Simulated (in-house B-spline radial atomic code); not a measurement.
The plutonium ion Pu²²⁺ in the configuration [Ar] 3d10 4s1 4p6 4d10 4f14 5s2 5p6 5d5 (open shells shared over both j by 2j + 1). Level of theory: Dirac-Hartree-Fock, average of configuration, Fermi nucleus, basis-set limit. Computed with an in-house B-spline radial code.

Wanted: the number of electrons inside radius r (solid) and the radial density 4πr²ρ (dashed).

The count levels off at 72 electrons. Half of them lie within 0.253 bohr, 90 % within 0.680 bohr and 99 % within 1.07 bohr. The radial density has minima at 0.018, 0.072 and 0.20 bohr, where the count stands at 2.1, 10.9 and 30.2; these part the shells that the density resolves.

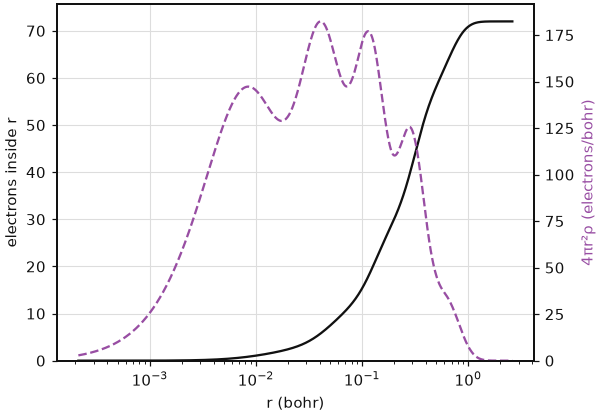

Cost: the calculation behind this took 0.95 s (wall time) on one thread (processor not recorded).
